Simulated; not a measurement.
Run report: GeH3ClO2, nudged elastic band

The run: nudged elastic band of GeH3ClO2. Method and program: RHF/def2-SVP.

It belongs to a series of runs on one base structure; here: band between the two ends. Figures and captions count atoms from 1; the log counts them from 0 in places.

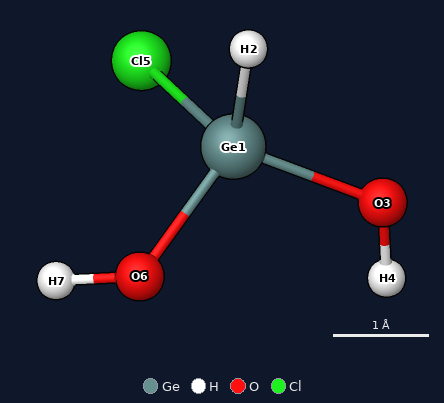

The input geometry (ball-and-stick view, seen at a tilt; atoms are numbered from 1 in the order of the input). Sticks mark near contacts. Bond lengths as drawn: Cl–Ge 2.16 Å, Ge–H 1.51 Å, Ge–O 1.74 Å and H–O 0.95 Å.

Input file:
```yaml
crystal:
  periodic: [false, false, false]
  atoms:
    - { symbol: Ge, position_ang: [0.222906, -0.09911, 0.553987] }
    - { symbol: H, position_ang: [0.006949, 0.282496, 1.999466] }
    - { symbol: O, position_ang: [1.928449, -0.238796, 0.266992] }
    - { symbol: H, position_ang: [2.203491, -0.680474, -0.522991] }
    - { symbol: Cl, position_ang: [-0.634157, 1.414311, -0.731027] }
    - { symbol: O, position_ang: [-0.528686, -1.605126, 0.097698] }
    - { symbol: H, position_ang: [-1.32205, -1.568201, -0.415027] }
basis:
  gaussian: { orbitals: def2-SVP }
hamiltonian:
  xc: hf
neb:
  order_check: false
  images: 7
  f_tol: 0.05
  max_iterations: 60
  final_atoms:
    - { symbol: Ge, position_ang: [-0.69916191, 0.36669737, 0.67591043] }
    - { symbol: H, position_ang: [1.44585697, -1.13230854, 0.35796357] }
    - { symbol: O, position_ang: [1.50494544, -0.28791398, 0.7938088] }
    - { symbol: H, position_ang: [2.03785849, 0.26540729, 0.23433086] }
    - { symbol: Cl, position_ang: [-0.07451067, 1.41577964, -1.21655754] }
    - { symbol: O, position_ang: [-0.87405298, -1.27139808, -0.02752831] }
    - { symbol: H, position_ang: [-1.46403334, -1.8511637, 0.4311702] }
  initial_path:
    images:
      - { positions_ang: [[0.222906, -0.09911, 0.553987], [0.006949, 0.282496, 1.999466], [1.928449, -0.238796, 0.266992], [2.203491, -0.680474, -0.522991], [-0.634157, 1.414311, -0.731027], [-0.528686, -1.605126, 0.097698], [-1.32205, -1.568201, -0.415027]] }
      - { positions_ang: [[0.16629428, -0.07413618, 0.41725673], [0.23565139, 0.20717635, 1.87265995], [1.92112164, -0.17685209, 0.32969749], [2.20870876, -0.74478032, -0.29656441], [-0.74235982, 1.51475301, -0.7224311], [-0.60257794, -1.56380438, -0.07896513], [-1.30993631, -1.65725639, -0.27255553]] }
      - { positions_ang: [[0.10968256, -0.04916237, 0.28052645], [0.46435378, 0.1318567, 1.7458539], [1.91379428, -0.11490818, 0.39240298], [2.21392652, -0.80908663, -0.07013782], [-0.85056265, 1.61519501, -0.7138352], [-0.67646987, -1.52248276, -0.25562826], [-1.29782261, -1.74631177, -0.13008405]] }
      - { positions_ang: [[0.05307084, -0.02418855, 0.14379618], [0.69305617, 0.05653705, 1.61904785], [1.90646692, -0.05296427, 0.45510848], [2.21914428, -0.87339295, 0.15628877], [-0.95876547, 1.71563702, -0.7052393], [-0.75036181, -1.48116114, -0.43229139], [-1.28570892, -1.83536716, 0.01238742]] }
      - { positions_ang: [[-0.00354089, 0.00078526, 0.00706591], [0.92175856, -0.01878259, 1.49224179], [1.89913956, 0.00897964, 0.51781397], [2.22436204, -0.93769927, 0.38271536], [-1.0669683, 1.81607902, -0.69664341], [-0.82425375, -1.43983952, -0.60895452], [-1.27359523, -1.92442254, 0.15485889]] }
      - { positions_ang: [[-0.17744614, 0.09226329, 0.17427704], [1.05278316, -0.29716408, 1.20867224], [1.80059103, -0.06524376, 0.58681268], [2.17773615, -0.63692263, 0.34561924], [-0.81885389, 1.71600418, -0.82662194], [-0.83670356, -1.39772916, -0.46359797], [-1.32120476, -1.90610783, 0.22393672]] }
      - { positions_ang: [[-0.3513514, 0.18374131, 0.34148817], [1.18380777, -0.57554557, 0.92510268], [1.7020425, -0.13946717, 0.65581138], [2.13111026, -0.33614599, 0.30852311], [-0.57073948, 1.61592933, -0.95660047], [-0.84915336, -1.3556188, -0.31824142], [-1.36881428, -1.88779312, 0.29301455]] }
      - { positions_ang: [[-0.52525665, 0.27521934, 0.5086993], [1.31483237, -0.85392705, 0.64153312], [1.60349397, -0.21369057, 0.72481009], [2.08448438, -0.03536935, 0.27142698], [-0.32262508, 1.51585448, -1.08657901], [-0.86160317, -1.31350844, -0.17288486], [-1.41642381, -1.86947841, 0.36209237]] }
      - { positions_ang: [[-0.69916191, 0.36669737, 0.67591043], [1.44585697, -1.13230854, 0.35796357], [1.50494544, -0.28791398, 0.7938088], [2.03785849, 0.26540729, 0.23433086], [-0.07451067, 1.41577964, -1.21655754], [-0.87405298, -1.27139808, -0.02752831], [-1.46403334, -1.8511637, 0.4311702]] }
```

Launch command:
```bash
dft run input.yaml --threads 1 --pin off --max-ram 2048MiB --backend cpu --events-out ev --progress --plain --runs-dir out
```

The program's output:
```
Engine: dft, aarch64-unknown-linux-gnu
Functional definition: HF
  exchange = exact_x
  correlation = 0
950 factors; integrals over basis functions are off by at most 2.9e-4 eV
mean field evaluation 1: about -73083.4531 eV, gradient 4.4e1 eV
mean field evaluation 2: about -73083.4933 eV, gradient 4.5e1 eV
mean field evaluation 4: about -73087.2456 eV, gradient 2.6e0 eV
mean field evaluation 8: about -73087.2723 eV, gradient 9.8e-5 eV
mean field -73087.27229763 eV, -2685.9077166054 hartree, gradient 1.1e-5 eV, S^2 0.000000; 0 other end points of the search recorded, 0 dependent functions left out
the calculation of the forces begins
reference -73087.27229763 eV, -2685.9077166054 hartree; 34, 34 occupied and 59, 59 virtual orbitals, 950 factors
954 factors; integrals over basis functions are off by at most 1.0e-3 eV
mean field evaluation 16: about -73086.6954 eV, gradient 1.1e0 eV
mean field -73086.70568858 eV, -2685.8868941067 hartree, gradient 2.5e-5 eV, S^2 0.000000; 0 other end points of the search recorded, 0 dependent functions left out
[... from here on the field's lines of each further geometry are left out, up to the last ...]
NEB iter   1: max|band force component| = 6.640e1 eV/Å  barrier→ = 16.3035 eV  barrier← = 15.7369 eV  Δτ_max = 0.1999 Å  (325 SCF iters)
NEB iter   2: max|band force component| = 2.898e1 eV/Å  barrier→ = 7.0074 eV  barrier← = 6.4407 eV  Δτ_max = 0.1964 Å  (267 SCF iters)
NEB iter   3: max|band force component| = 1.333e1 eV/Å  barrier→ = 3.6491 eV  barrier← = 3.0825 eV  Δτ_max = 0.2000 Å  (254 SCF iters)
NEB iter   4: max|band force component| = 5.049e0 eV/Å  barrier→ = 3.7386 eV  barrier← = 3.1720 eV  Δτ_max = 0.1985 Å  (246 SCF iters)
NEB iter   5: max|band force component| = 2.813e0 eV/Å  barrier→ = 2.5839 eV  barrier← = 2.0173 eV  Δτ_max = 0.1981 Å  (246 SCF iters)
NEB iter   6: max|band force component| = 1.761e0 eV/Å  barrier→ = 2.2738 eV  barrier← = 1.7072 eV  Δτ_max = 0.1666 Å  (234 SCF iters)
NEB iter   7: max|band force component| = 1.141e0 eV/Å  barrier→ = 2.4393 eV  barrier← = 1.8727 eV  Δτ_max = 0.1419 Å  (236 SCF iters)
NEB iter   8: max|band force component| = 6.230e-1 eV/Å  barrier→ = 2.2129 eV  barrier← = 1.6463 eV  Δτ_max = 0.1190 Å  (233 SCF iters)
NEB iter   9: max|band force component| = 2.919e0 eV/Å  barrier→ = 2.0913 eV  barrier← = 1.5247 eV  CI = image 3  Δτ_max = 0.1911 Å  (238 SCF iters)
NEB iter  10: max|band force component| = 3.092e0 eV/Å  barrier→ = 2.3068 eV  barrier← = 1.7402 eV  CI = image 3  Δτ_max = 0.1968 Å  (242 SCF iters)
NEB iter  11: max|band force component| = 2.574e0 eV/Å  barrier→ = 3.3421 eV  barrier← = 2.7755 eV  CI = image 3  Δτ_max = 0.2000 Å  (243 SCF iters)
NEB iter  12: max|band force component| = 1.041e0 eV/Å  barrier→ = 3.6053 eV  barrier← = 3.0387 eV  CI = image 3  Δτ_max = 0.0994 Å  (243 SCF iters)
NEB iter  13: max|band force component| = 4.072e-1 eV/Å  barrier→ = 3.5907 eV  barrier← = 3.0241 eV  CI = image 3  Δτ_max = 0.0563 Å  (233 SCF iters)
NEB iter  14: max|band force component| = 1.585e-1 eV/Å  barrier→ = 3.5806 eV  barrier← = 3.0140 eV  CI = image 3  Δτ_max = 0.0276 Å  (244 SCF iters)
NEB iter  15: max|band force component| = 8.939e-2 eV/Å  barrier→ = 3.5775 eV  barrier← = 3.0109 eV  CI = image 3  Δτ_max = 0.0200 Å  (231 SCF iters)
NEB iter  16: max|band force component| = 8.607e-2 eV/Å  barrier→ = 3.5757 eV  barrier← = 3.0091 eV  CI = image 3  Δτ_max = 0.0180 Å  (243 SCF iters)
NEB iter  17: max|band force component| = 4.299e-2 eV/Å  barrier→ = 3.5741 eV  barrier← = 3.0075 eV  CI = image 3  Δτ_max = 0.0181 Å  (223 SCF iters)
NEB iter  18: max|band force component| = 5.727e-2 eV/Å  barrier→ = 3.5731 eV  barrier← = 3.0065 eV  CI = image 3  Δτ_max = 0.0293 Å  (38 SCF iters)
the calculation of the forces begins
reference -73086.66534291 eV, -2685.8854114309 hartree; 34, 34 occupied and 59, 59 virtual orbitals, 953 factors
950 factors; integrals over basis functions are off by at most 1.3e-3 eV
mean field -73083.69956271 eV, -2685.7764210188 hartree, gradient 2.2e-5 eV, S^2 0.000000; 1 other end points of the search recorded, 0 dependent functions left out
the calculation of the forces begins
reference -73083.69956271 eV, -2685.7764210188 hartree; 34, 34 occupied and 59, 59 virtual orbitals, 950 factors
NEB iter  19: max|band force component| = 4.573e-2 eV/Å  barrier→ = 3.5727 eV  barrier← = 3.0061 eV  CI = image 3  Δτ_max = 0.0000 Å  (481 SCF iters)
```

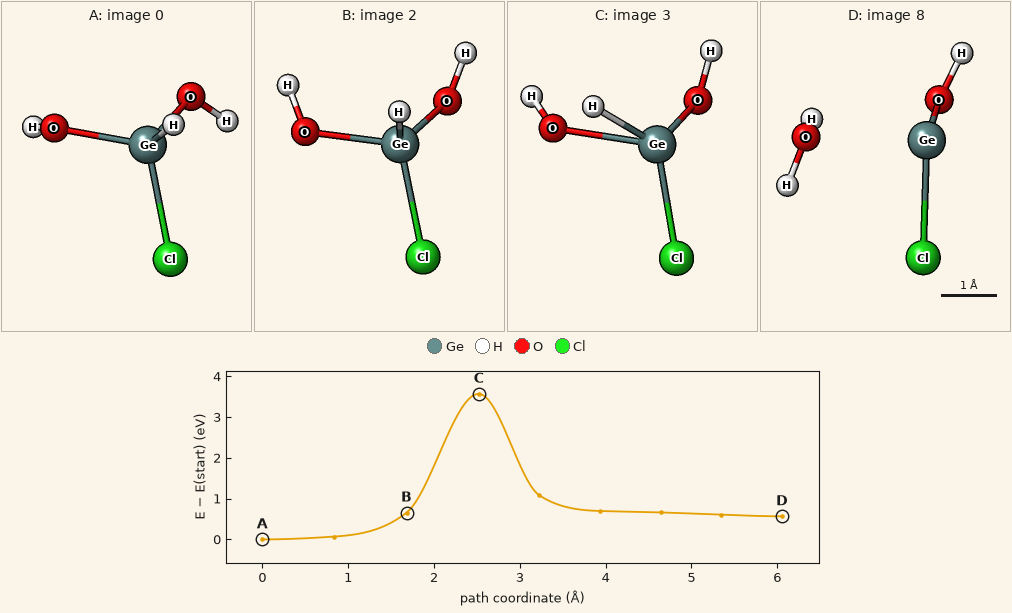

Images of the last band (counted from 0; ball-and-stick, seen at a tilt) above the energy along the path; the line is a cubic interpolation that uses the forces. The highest image is number 3, 3.573 eV above the start and 3.006 eV above the end (the climbing image); the end lies 0.567 eV above the start. The path is 6.06 Å long. The band converged in 19 iterations.

```
Total energy: -73083.69956271 eV, -2685.7764210188 hartree
Atom 0 at    -0.249946     0.091640     0.424782 Å, force     0.007964     0.009899     0.008948 eV/Å
Atom 1 at     0.892592    -0.039943     1.585531 Å, force    -0.004919     0.000256    -0.002251 eV/Å
Atom 2 at     1.674078    -0.085725     0.459888 Å, force    -0.009583    -0.017447     0.000579 eV/Å
Atom 3 at     2.145066    -0.850863     0.141904 Å, force     0.007147     0.009265    -0.002107 eV/Å
Atom 4 at    -0.703203     1.741124    -0.884960 Å, force    -0.001031    -0.000878    -0.001528 eV/Å
Atom 5 at    -0.844506    -1.283429    -0.484672 Å, force    -0.002983     0.002523    -0.012868 eV/Å
Atom 6 at    -1.037178    -2.067703     0.006624 Å, force     0.003405    -0.003618     0.009227 eV/Å
Dipole moment:     0.097621    -0.656308     0.495595 e Å
this run last wrote the band of iteration 19 to [file]; this run last wrote the band within `neb.f_tol` of iteration 17 to [file]
```

The last band as extended XYZ (Å, eV, eV/Å):
```
7
Properties=species:S:1:pos:R:3:forces:R:3 image=0 energy=-73087.27230
Ge    0.2229   -0.0991    0.5540   -0.0011   0.0067   0.0022
H     0.0069    0.2825    1.9995   -0.0008   0.0017  -0.0017
O     1.9284   -0.2388    0.2670    0.0007  -0.0043  -0.0040
H     2.2035   -0.6805   -0.5230    0.0015   0.0033   0.0030
Cl   -0.6342    1.4143   -0.7310    0.0015  -0.0031   0.0026
O    -0.5287   -1.6051    0.0977   -0.0017  -0.0054  -0.0058
H    -1.3220   -1.5682   -0.4150   -0.0001   0.0011   0.0036
7
Properties=species:S:1:pos:R:3:forces:R:3 image=1 energy=-73087.20214
Ge    0.1983   -0.0143    0.4051    0.0340  -0.0111   0.0148
H    -0.0756    0.1544    1.8859   -0.1026   0.0270   0.0156
O     1.9052   -0.0940    0.0988    0.0233  -0.0059   0.0048
H     2.2244   -0.9176   -0.2397    0.0110   0.0065  -0.0890
Cl   -0.6220    1.6701   -0.6486    0.0063  -0.0196   0.0209
O    -0.4522   -1.4899   -0.2598    0.0917  -0.0558   0.0403
H    -1.3012   -1.8038    0.0075   -0.0637   0.0588  -0.0076
7
Properties=species:S:1:pos:R:3:forces:R:3 image=2 energy=-73086.61462
Ge    0.0719    0.0380    0.3367    0.8535  -0.1704  -0.2586
H     0.3123    0.0508    1.8241   -1.5134   0.2345   0.6343
O     1.7981   -0.0682    0.0852    0.3343   0.0681  -1.0347
H     2.1911   -0.9228    0.1282    0.1343  -0.1712  -0.1099
Cl   -0.6529    1.7360   -0.7444    0.0831  -0.0286   0.4078
O    -0.8193   -1.2631   -0.4159    0.0580   0.0897   0.2258
H    -1.0243   -2.0656    0.0353    0.0502  -0.0221   0.1354
7
Properties=species:S:1:pos:R:3:forces:R:3 image=3 energy=-73083.69956
Ge   -0.2499    0.0916    0.4248    0.0080   0.0099   0.0089
H     0.8926   -0.0399    1.5855   -0.0049   0.0003  -0.0023
O     1.6741   -0.0857    0.4599   -0.0096  -0.0174   0.0006
H     2.1451   -0.8509    0.1419    0.0071   0.0093  -0.0021
Cl   -0.7032    1.7411   -0.8850   -0.0010  -0.0009  -0.0015
O    -0.8445   -1.2834   -0.4847   -0.0030   0.0025  -0.0129
H    -1.0372   -2.0677    0.0066    0.0034  -0.0036   0.0092
7
Properties=species:S:1:pos:R:3:forces:R:3 image=4 energy=-73086.19154
Ge   -0.6448    0.1460    0.5065   -0.8620   0.1093   0.1531
H     1.4025   -0.1640    1.4967    1.0689  -0.2663  -0.1934
O     1.6078   -0.0459    0.5716   -0.1570   0.1013   0.3052
H     2.0556   -0.8113    0.2229   -0.1827   0.0713   0.2074
Cl   -0.6891    1.7404   -1.0009    0.0565  -0.0047  -0.2711
O    -0.8019   -1.2962   -0.5204    0.1107   0.0007  -0.1042
H    -1.0532   -2.0639   -0.0273   -0.0345  -0.0116  -0.0970
7
Properties=species:S:1:pos:R:3:forces:R:3 image=5 energy=-73086.57489
Ge   -0.8444    0.2141    0.5396   -0.0264   0.0040  -0.0136
H     1.8603   -0.3133    1.5361    0.0558  -0.0198   0.0077
O     1.4864   -0.0398    0.7103   -0.0093  -0.0005   0.0275
H     1.7676   -0.6586    0.0459   -0.0388   0.0323  -0.0168
Cl   -0.5245    1.6323   -1.1359    0.0172  -0.0123  -0.0130
O    -0.7520   -1.2826   -0.4342   -0.0003   0.0025   0.0255
H    -1.1165   -2.0470   -0.0129    0.0017  -0.0062  -0.0172
7
Properties=species:S:1:pos:R:3:forces:R:3 image=6 energy=-73086.61007
Ge   -0.8298    0.2822    0.5712   -0.0034  -0.0024   0.0015
H     1.8132   -0.7739    1.3572   -0.0074  -0.0341  -0.0136
O     1.4966   -0.0786    0.7970   -0.0054   0.0083   0.0118
H     1.8166   -0.2589   -0.0795    0.0094   0.0480  -0.0074
Cl   -0.2443    1.5570   -1.1639    0.0179  -0.0132  -0.0088
O    -0.8617   -1.2557   -0.3309   -0.0032  -0.0044   0.0083
H    -1.3137   -1.9669    0.0979   -0.0078  -0.0023   0.0082
7
Properties=species:S:1:pos:R:3:forces:R:3 image=7 energy=-73086.66534
Ge   -0.7520    0.3232    0.6504    0.0025   0.0013  -0.0010
H     1.6645   -1.1041    0.8827   -0.0247  -0.0267  -0.0415
O     1.5241   -0.1684    0.8132   -0.0029  -0.0018   0.0101
H     1.8818    0.0941   -0.0283    0.0100   0.0510   0.0188
Cl   -0.1116    1.5045   -1.1529    0.0153  -0.0145  -0.0106
O    -0.8750   -1.2607   -0.1640    0.0072  -0.0096   0.0139
H    -1.4551   -1.8835    0.2480   -0.0074   0.0003   0.0103
7
Properties=species:S:1:pos:R:3:forces:R:3 image=8 energy=-73086.70569
Ge   -0.6992    0.3667    0.6759    0.0028   0.0029  -0.0086
H     1.4459   -1.1323    0.3580   -0.0039  -0.0005   0.0003
O     1.5049   -0.2879    0.7938    0.0061   0.0014  -0.0056
H     2.0379    0.2654    0.2343   -0.0031  -0.0017   0.0070
Cl   -0.0745    1.4158   -1.2166   -0.0039  -0.0012   0.0060
O    -0.8741   -1.2714   -0.0275    0.0031  -0.0034  -0.0024
H    -1.4640   -1.8512    0.4312   -0.0011   0.0025   0.0034
```

Key numbers:

- outcome: converged
- highest image above the start: 3.573 eV
- highest image above the end: 3.006 eV
- hardware: 1 thread of Arm Neoverse V2, 24 GiB of memory available, shared host
- wall time: 4.3 min
- peak memory: 0.19 GiB

Notes:

Whether the highest image is a saddle point, and of what order, was not checked.
